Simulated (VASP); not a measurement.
**GaSiH$_{3}$ClF: geometry relaxation (part 1 of 3)**

GaSiH$_{3}$ClF (7 atoms in the cell), computed with Kohn-Sham DFT of a periodic cell, BLYP with D3(BJ), VASP PAW PBE potentials, hard (VASP 6.6.1).

The run did not end well.

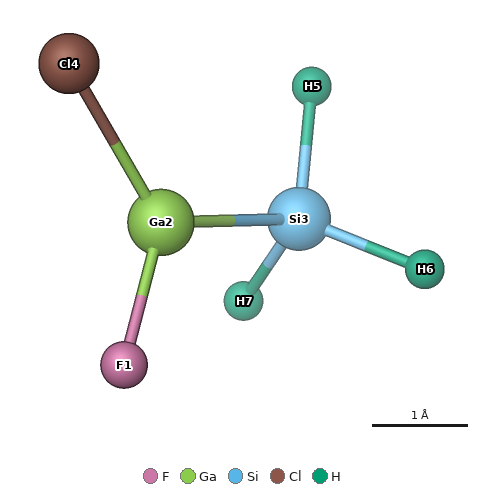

Fig. 1: The structure as given in the input (ball-and-stick view of the molecule without its box, seen at a tilt; atoms are numbered from 1 in the order of the input).

## INCAR
```
SYSTEM = GaSiH3ClF
PREC     = Accurate       ! precision mode
ENCUT    = 900            ! plane-wave cutoff, eV
EDIFF    = 1E-6           ! SCF threshold, eV
ISMEAR   = 0              ! smearing method
SIGMA    = 0.01           ! smearing width, eV
LREAL    = .False.        ! projectors in reciprocal space
LASPH    = .True.         ! aspherical terms in the spheres
NELM     = 100            ! most SCF steps
ALGO     = Fast           ! electronic algorithm
ISIF     = 2              ! what is computed and relaxed
LWAVE    = .False.        ! write WAVECAR
LCHARG   = .False.        ! write CHGCAR
GGA      = B5             ! functional
ALDAX    = 1.0          
AGGAX    = 1.0          
AGGAC    = 1.0          
ALDAC    = 0.0          
IVDW     = 12             ! dispersion correction
VDW_S6   = 1.0          
VDW_S8   = 2.6996       
VDW_A1   = 0.4298       
VDW_A2   = 4.2359       
IBRION   = 2              ! ionic algorithm
NSW      = 40             ! ionic steps
EDIFFG   = -0.01          ! ionic threshold
```

## KPOINTS
```
regular mesh
0
Gamma
  1 1 1
  0 0 0
```

## POSCAR
```
GaSiH3ClF
1.0
   14.0000000000      0.0000000000      0.0000000000
    0.0000000000     14.0000000000      0.0000000000
    0.0000000000      0.0000000000     12.0000000000
F Ga Si Cl H
1 1 1 1 3
Cartesian
    7.3640999600      4.7455000600      6.5001999600
    6.7099999400      6.1886000400      5.7513000000
    7.9033999800      8.2614000000      5.7977000400
    4.8058000200      5.8202999400      4.8536000400
    7.1221000200      9.2964999400      5.0784000000
    8.1017000400      8.6585000600      7.2144000000
    9.2201999400      8.0619999600      5.1419000400
```

Launched with:
```bash
cat potpaw_PBE.64/F_h/POTCAR potpaw_PBE.64/Ga_h/POTCAR potpaw_PBE.64/Si/POTCAR potpaw_PBE.64/Cl_h/POTCAR potpaw_PBE.64/H_h/POTCAR > POTCAR
mpirun -np 1 vasp_gam > vasp.out
```

## OSZICAR
```
N       E                     dE             d eps       ncg     rms          rms(c)
DAV:   1     0.398242130117E+03    0.39824E+03   -0.11302E+04    42   0.151E+03
DAV:   2     0.126496936495E+03   -0.27175E+03   -0.26828E+03    50   0.271E+02
DAV:   3     0.277255817052E+02   -0.98771E+02   -0.97576E+02    60   0.193E+02
DAV:   4    -0.203978741914E+02   -0.48123E+02   -0.47296E+02    60   0.822E+01
DAV:   5    -0.277737423690E+02   -0.73759E+01   -0.73668E+01    42   0.436E+01    0.913E+00
RMM:   6    -0.256996728563E+02    0.20741E+01   -0.53986E+00    47   0.186E+01    0.449E+00
RMM:   7    -0.253972100039E+02    0.30246E+00   -0.42308E+00    50   0.125E+01    0.294E+00
RMM:   8    -0.254589516994E+02   -0.61742E-01   -0.20275E+00    48   0.106E+01    0.236E+00
RMM:   9    -0.253016836958E+02    0.15727E+00   -0.35790E-01    46   0.657E+00    0.823E-01
RMM:  10    -0.253210183420E+02   -0.19335E-01   -0.41328E-01    50   0.452E+00    0.866E-01
RMM:  11    -0.253118417327E+02    0.91766E-02   -0.60064E-02    47   0.279E+00    0.235E-01
RMM:  12    -0.253183497416E+02   -0.65080E-02   -0.32680E-02    52   0.146E+00    0.200E-01
RMM:  13    -0.253252393180E+02   -0.68896E-02   -0.77774E-03    48   0.889E-01    0.569E-02
RMM:  14    -0.253271080654E+02   -0.18687E-02   -0.33747E-03    52   0.504E-01    0.659E-02
RMM:  15    -0.253295978801E+02   -0.24898E-02   -0.13648E-03    45   0.338E-01    0.665E-02
RMM:  16    -0.253303120059E+02   -0.71413E-03   -0.12550E-03    44   0.310E-01    0.214E-02
RMM:  17    -0.253309945980E+02   -0.68259E-03   -0.67177E-04    46   0.253E-01    0.367E-02
RMM:  18    -0.253312271747E+02   -0.23258E-03   -0.34103E-04    42   0.206E-01    0.167E-02
RMM:  19    -0.253313760801E+02   -0.14891E-03   -0.24952E-04    45   0.164E-01    0.695E-03
RMM:  20    -0.253314778244E+02   -0.10174E-03   -0.13542E-04    38   0.139E-01    0.540E-03
RMM:  21    -0.253315210194E+02   -0.43195E-04   -0.69907E-05    36   0.985E-02    0.421E-03
RMM:  22    -0.253315383788E+02   -0.17359E-04   -0.58845E-05    39   0.859E-02    0.301E-03
RMM:  23    -0.253315557756E+02   -0.17397E-04   -0.39876E-05    35   0.763E-02    0.840E-04
RMM:  24    -0.253315603630E+02   -0.45873E-05   -0.28447E-05    36   0.604E-02    0.644E-04
RMM:  25    -0.253315642237E+02   -0.38607E-05   -0.15625E-05    35   0.491E-02    0.917E-04
RMM:  26    -0.253315639745E+02    0.24913E-06   -0.13876E-05    36   0.442E-02    0.586E-04
RMM:  27    -0.253315650430E+02   -0.10685E-05   -0.93704E-06    35   0.349E-02    0.340E-04
RMM:  28    -0.253315651558E+02   -0.11278E-06   -0.36876E-06    33   0.236E-02
   1 F= -.25652293E+02 E0= -.25652293E+02  d E =-.256523E+02
       N       E                     dE             d eps       ncg     rms          rms(c)
DAV:   1    -0.252614089498E+02    0.70156E-01   -0.48660E+01    42   0.675E+01    0.870E-01
RMM:   2    -0.253245437059E+02   -0.63135E-01   -0.72649E-01    48   0.996E+00    0.427E-01
RMM:   3    -0.253372075929E+02   -0.12664E-01   -0.17981E-01    56   0.562E+00    0.330E-01
RMM:   4    -0.253406264268E+02   -0.34188E-02   -0.52472E-02    55   0.220E+00    0.336E-01
RMM:   5    -0.253401561726E+02    0.47025E-03   -0.29428E-03    46   0.602E-01    0.269E-01
RMM:   6    -0.253398702273E+02    0.28595E-03   -0.86366E-03    47   0.654E-01    0.156E-01
RMM:   7    -0.253396310130E+02    0.23921E-03   -0.11845E-03    50   0.397E-01    0.104E-01
RMM:   8    -0.253396013215E+02    0.29691E-04   -0.16243E-03    46   0.367E-01    0.673E-02
RMM:   9    -0.253396629546E+02   -0.61633E-04   -0.32834E-04    43   0.264E-01    0.116E-02
RMM:  10    -0.253398338248E+02   -0.17087E-03   -0.37092E-04    43   0.212E-01    0.494E-02
RMM:  11    -0.253399674912E+02   -0.13367E-03   -0.53991E-04    54   0.242E-01    0.347E-02
RMM:  12    -0.253400284201E+02   -0.60929E-04   -0.19036E-04    42   0.192E-01    0.203E-02
RMM:  13    -0.253400838914E+02   -0.55471E-04   -0.18165E-04    40   0.159E-01    0.783E-03
RMM:  14    -0.253401089821E+02   -0.25091E-04   -0.82282E-05    36   0.105E-01    0.245E-03
RMM:  15    -0.253401331490E+02   -0.24167E-04   -0.68046E-05    39   0.960E-02    0.530E-03
RMM:  16    -0.253401321499E+02    0.99914E-06   -0.46523E-05    36   0.720E-02    0.426E-03
RMM:  17    -0.253401337895E+02   -0.16396E-05   -0.29855E-05    37   0.616E-02    0.292E-03
RMM:  18    -0.253401341926E+02   -0.40314E-06   -0.11647E-05    35   0.410E-02    0.749E-04
RMM:  19    -0.253401358428E+02   -0.16502E-05   -0.97015E-06    34   0.365E-02    0.642E-04
RMM:  20    -0.253401369894E+02   -0.11466E-05   -0.96932E-06    34   0.360E-02    0.101E-03
RMM:  21    -0.253401379129E+02   -0.92351E-06   -0.14174E-05    35   0.395E-02    0.380E-04
RMM:  22    -0.253401379543E+02   -0.41369E-07   -0.11113E-05    34   0.370E-02    0.454E-04
RMM:  23    -0.253401382026E+02   -0.24828E-06   -0.68099E-06    31   0.292E-02
   2 F= -.25659235E+02 E0= -.25659235E+02  d E =-.694160E-02
       N       E                     dE             d eps       ncg     rms          rms(c)
DAV:   1    -0.253363084710E+02    0.38295E-02   -0.10213E+01    42   0.298E+01    0.343E-01
RMM:   2    -0.253489230382E+02   -0.12615E-01   -0.14207E-01    50   0.480E+00    0.200E-01
RMM:   3    -0.253516904507E+02   -0.27674E-02   -0.42388E-02    58   0.248E+00    0.162E-01
RMM:   4    -0.253520374169E+02   -0.34697E-03   -0.55124E-03    52   0.761E-01    0.132E-01
RMM:   5    -0.253518296268E+02    0.20779E-03   -0.10810E-03    43   0.377E-01    0.554E-02
RMM:   6    -0.253517963761E+02    0.33251E-04   -0.99067E-04    45   0.297E-01    0.334E-02
RMM:   7    -0.253517374845E+02    0.58892E-04   -0.32105E-04    44   0.224E-01    0.140E-02
RMM:   8    -0.253518038052E+02   -0.66321E-04   -0.34009E-04    49   0.190E-01    0.283E-02
RMM:   9    -0.253517940579E+02    0.97473E-05   -0.11160E-04    43   0.132E-01    0.602E-03
RMM:  10    -0.253518759003E+02   -0.81842E-04   -0.26279E-04    46   0.179E-01    0.143E-02
RMM:  11    -0.253518856856E+02   -0.97853E-05   -0.13062E-04    39   0.132E-01    0.327E-03
RMM:  12    -0.253519180538E+02   -0.32368E-04   -0.84907E-05    36   0.116E-01    0.266E-03
RMM:  13    -0.253519513954E+02   -0.33342E-04   -0.96066E-05    39   0.120E-01    0.175E-03
RMM:  14    -0.253519550479E+02   -0.36525E-05   -0.45903E-05    36   0.752E-02    0.120E-03
RMM:  15    -0.253519657638E+02   -0.10716E-04   -0.26534E-05    37   0.634E-02    0.163E-03
RMM:  16    -0.253519691151E+02   -0.33513E-05   -0.14676E-05    36   0.455E-02    0.489E-04
RMM:  17    -0.253519698799E+02   -0.76481E-06   -0.13795E-05    38   0.394E-02    0.327E-04
RMM:  18    -0.253519716382E+02   -0.17583E-05   -0.82236E-06    34   0.341E-02    0.456E-04
RMM:  19    -0.253519721943E+02   -0.55610E-06   -0.98310E-06    32   0.334E-02
   3 F= -.25671814E+02 E0= -.25671814E+02  d E =-.195206E-01
       N       E                     dE             d eps       ncg     rms          rms(c)
DAV:   1    -0.253541235562E+02   -0.21519E-02   -0.12036E+00    42   0.838E+00    0.204E-01
RMM:   2    -0.253565743147E+02   -0.24508E-02   -0.28194E-02    47   0.215E+00    0.833E-02
RMM:   3    -0.253574078425E+02   -0.83353E-03   -0.11217E-02    60   0.117E+00    0.801E-02
RMM:   4    -0.253574322293E+02   -0.24387E-04   -0.14347E-03    53   0.379E-01    0.740E-02
RMM:   5    -0.253574197979E+02    0.12431E-04   -0.24830E-04    55   0.143E-01    0.696E-02
RMM:   6    -0.253572951234E+02    0.12467E-03   -0.36941E-04    45   0.155E-01    0.248E-02
RMM:   7    -0.253572996786E+02   -0.45552E-05   -0.53315E-04    50   0.152E-01    0.402E-02
RMM:   8    -0.253572681045E+02    0.31574E-04   -0.58573E-05    41   0.893E-02    0.302E-02
RMM:   9    -0.253572624425E+02    0.56620E-05   -0.34216E-04    55   0.154E-01    0.892E-03
RMM:  10    -0.253572818412E+02   -0.19399E-04   -0.97557E-05    42   0.114E-01    0.116E-02
RMM:  11    -0.253572772404E+02    0.46008E-05   -0.43654E-05    36   0.824E-02    0.891E-03
RMM:  12    -0.253573077700E+02   -0.30530E-04   -0.15017E-04    53   0.141E-01    0.551E-03
RMM:  13    -0.253573210893E+02   -0.13319E-04   -0.88667E-05    40   0.116E-01    0.600E-03
RMM:  14    -0.253573305193E+02   -0.94300E-05   -0.59249E-05    41   0.891E-02    0.341E-03
RMM:  15    -0.253573465174E+02   -0.15998E-04   -0.82610E-05    44   0.108E-01    0.355E-03
RMM:  16    -0.253573486387E+02   -0.21213E-05   -0.16605E-05    36   0.516E-02    0.334E-03
RMM:  17    -0.253573500370E+02   -0.13983E-05   -0.32844E-05    39   0.665E-02    0.111E-03
RMM:  18    -0.253573486156E+02    0.14214E-05   -0.14438E-05    35   0.423E-02    0.411E-04
RMM:  19    -0.253573496789E+02   -0.10634E-05   -0.11111E-05    31   0.348E-02    0.639E-04
RMM:  20    -0.253573495067E+02    0.17230E-06   -0.13899E-05    35   0.427E-02    0.589E-04
RMM:  21    -0.253573492621E+02    0.24460E-06   -0.87864E-06    34   0.345E-02
   4 F= -.25676037E+02 E0= -.25676037E+02  d E =-.422272E-02
       N       E                     dE             d eps       ncg     rms          rms(c)
DAV:   1    -0.253574912125E+02   -0.14171E-03   -0.16067E-02    47   0.965E-01    0.225E-02
RMM:   2    -0.253575252912E+02   -0.34079E-04   -0.37818E-04    48   0.238E-01    0.896E-03
RMM:   3    -0.253575318649E+02   -0.65738E-05   -0.10120E-04    52   0.127E-01    0.685E-03
RMM:   4    -0.253575309220E+02    0.94290E-06   -0.28101E-05    47   0.682E-02    0.653E-03
RMM:   5    -0.253575298792E+02    0.10429E-05   -0.61128E-06    34   0.304E-02    0.552E-03
RMM:   6    -0.253575249067E+02    0.49725E-05   -0.20730E-05    37   0.516E-02    0.166E-03
RMM:   7    -0.253575227979E+02    0.21088E-05   -0.12019E-05    35   0.378E-02    0.157E-03
RMM:   8    -0.253575246695E+02   -0.18716E-05   -0.18272E-05    35   0.504E-02    0.199E-03
RMM:   9    -0.253575233159E+02    0.13537E-05   -0.10400E-05    35   0.388E-02    0.140E-03
RMM:  10    -0.253575240517E+02   -0.73583E-06   -0.68261E-06    33   0.311E-02
   5 F= -.25676079E+02 E0= -.25676079E+02  d E =-.426532E-02
       N       E                     dE             d eps       ncg     rms          rms(c)
DAV:   1    -0.253582855738E+02   -0.76226E-03   -0.42281E-01    42   0.600E+00    0.861E-02
RMM:   2    -0.253587028860E+02   -0.41731E-03   -0.51048E-03    49   0.100E+00    0.453E-02
RMM:   3    -0.253588038125E+02   -0.10093E-03   -0.15840E-03    55   0.537E-01    0.263E-02
RMM:   4    -0.253588380726E+02   -0.34260E-04   -0.48572E-04    54   0.249E-01    0.240E-02
RMM:   5    -0.253588268187E+02    0.11254E-04   -0.63598E-05    44   0.101E-01    0.132E-02
RMM:   6    -0.253588237004E+02    0.31183E-05   -0.53554E-05    42   0.935E-02    0.528E-03
RMM:   7    -0.253588242769E+02   -0.57651E-06   -0.21109E-05    37   0.578E-02    0.251E-03
RMM:   8    -0.253588262183E+02   -0.19414E-05   -0.17712E-05    35   0.534E-02    0.247E-03
RMM:   9    -0.253588281403E+02   -0.19220E-05   -0.17927E-05    35   0.553E-02    0.782E-04
RMM:  10    -0.253588298039E+02   -0.16636E-05   -0.17699E-05    39   0.526E-02    0.592E-04
RMM:  11    -0.253588303753E+02   -0.57142E-06   -0.14619E-05    36   0.462E-02    0.524E-04
RMM:  12    -0.253588323415E+02   -0.19662E-05   -0.13511E-05    36   0.449E-02    0.758E-04
RMM:  13    -0.253588329832E+02   -0.64169E-06   -0.13606E-05    35   0.455E-02    0.393E-04
RMM:  14    -0.253588323970E+02    0.58620E-06   -0.56799E-06    33   0.292E-02
   6 F= -.25676950E+02 E0= -.25676950E+02  d E =-.870416E-03
       N       E                     dE             d eps       ncg     rms          rms(c)
DAV:   1    -0.253590038780E+02   -0.17089E-03   -0.81334E-02    42   0.263E+00    0.365E-02
RMM:   2    -0.253590796951E+02   -0.75817E-04   -0.95162E-04    49   0.415E-01    0.186E-02
RMM:   3    -0.253590953400E+02   -0.15645E-04   -0.28646E-04    50   0.234E-01    0.110E-02
RMM:   4    -0.253590970607E+02   -0.17207E-05   -0.90290E-05    48   0.120E-01    0.949E-03
RMM:   5    -0.253590945353E+02    0.25254E-05   -0.22139E-05    40   0.596E-02    0.531E-03
RMM:   6    -0.253590931366E+02    0.13987E-05   -0.21339E-05    35   0.601E-02    0.210E-03
RMM:   7    -0.253590931012E+02    0.35437E-07   -0.11714E-05    34   0.401E-02    0.108E-03
RMM:   8    -0.253590931146E+02   -0.13409E-07   -0.10323E-05    34   0.402E-02    0.115E-03
RMM:   9    -0.253590953567E+02   -0.22421E-05   -0.11958E-05    35   0.423E-02    0.423E-04
RMM:  10    -0.253590949450E+02    0.41170E-06   -0.63113E-06    33   0.290E-02
   7 F= -.25677021E+02 E0= -.25677021E+02  d E =-.941690E-03
       N       E                     dE             d eps       ncg     rms          rms(c)
DAV:   1    -0.253590771115E+02    0.18245E-04   -0.87093E-04    42   0.277E-01    0.367E-03
```

## Parts of OUTCAR
```
SYSTEM = GaSiH3ClF
   PREC = Accurate
   ENCUT = 900
   EDIFF = 1E-6
   ISMEAR = 0
   LREAL = .False.
   LASPH = .True.
   NELM = 100
   ISIF = 2
   GGA = B5
   IVDW = 12
   VDW_S6 = 1.0
   VDW_S8 = 2.6996
   VDW_A1 = 0.4298
   VDW_A2 = 4.2359
   IBRION = 2
   NSW = 40
   EDIFFG = -0.01
     VDW_S6 = 1
     VDW_S8 = 2.7
     VDW_A1 = 0.43
     VDW_A2 = 4.236
 IVDW          = 12
 VDW_S6        =  1.00000000  s6, scaling of the dipole-dipole dispersion
 VDW_S8        =  2.69960000  s8, scaling of the dipole-quadrupole dispersion
 VDW_A1        =  0.42980000  a1, scaling of the critical radii
 VDW_A2        =  4.23590000  a2, offset of the critical radii
 VDW_RADIUS    = 50.20216178  two-body interaction cutoff (in Angstroms)
 VDW_CNRADIUS  = 21.16708996  CN, coordination number cutoff (in Angstroms)

 ion  position               nearest neighbor table
   1  0.526  0.339  0.542-   2 1.75
   2  0.479  0.442  0.479-   1 1.75   4 2.14   3 2.39
   3  0.565  0.590  0.483-   5 1.48   7 1.48   6 1.48   2 2.39
   4  0.343  0.416  0.404-   2 2.14
   5  0.509  0.664  0.423-   3 1.48
   6  0.579  0.618  0.601-   3 1.48
   7  0.659  0.576  0.428-   3 1.48

  LATTYP: Found a simple tetragonal cell.
 ALAT       =    14.0000000000
 C/A-ratio  =     0.8571428571

  Lattice vectors:

 A1 = (  14.0000000000,   0.0000000000,   0.0000000000)
 A2 = (   0.0000000000,  14.0000000000,   0.0000000000)
 A3 = (   0.0000000000,   0.0000000000,  12.0000000000)
```

The BLYP+D3(BJ) relaxation behind this (7 atoms in its input) was stopped at its time limit after 56 min of wall time on one MPI rank of Intel Xeon 6975P-C (Granite Rapids). The host was shared with other jobs, which can slow a run.
